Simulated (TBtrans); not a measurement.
# Conductance against thickness: layers of Na in Ca(111), on the host's sites

Runs of layers of Na in Ca(111), on the host's sites, by PBE in SIESTA and TBtrans, DZP basis; each point is a run of its own. The atoms stand where they were built, without relaxation. Both spins are treated alike.

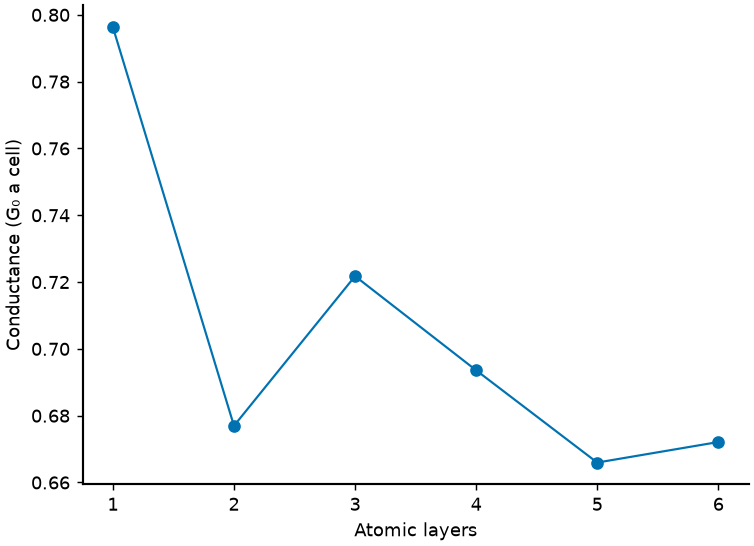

With one layer the conductance is 0.796 G₀ a cell, with six it is 0.672. It rises and falls from point to point rather than steadily; interference in the film and the limited mesh of k-points can both do that. In the plane the film is squeezed or stretched to the host's lattice.

Unless a measurement is named, the values are calculated.

Measured cost of this study's runs, whether or not they are used above (TBtrans, transmission, PBE, k-mesh 8×8×2, basis DZP, transverse mesh 14×14), all on 4 MPI ranks of Arm Neoverse V1, shared host:

| formula | atoms | wall time |
| --- | --- | --- |
| NaCa14 | 15 | 6.2 s |
| Na2Ca13 | 15 | 6.4 s |
| NaCa4 | 15 | 6.3 s |
| Na2Ca7 | 18 | 6.6 s |
| Na5Ca13 | 18 | 6.6 s |
| NaCa2 | 18 | 6.6 s |

Each time is that of one step. Some steps read the files of earlier runs, which need not all be listed here.
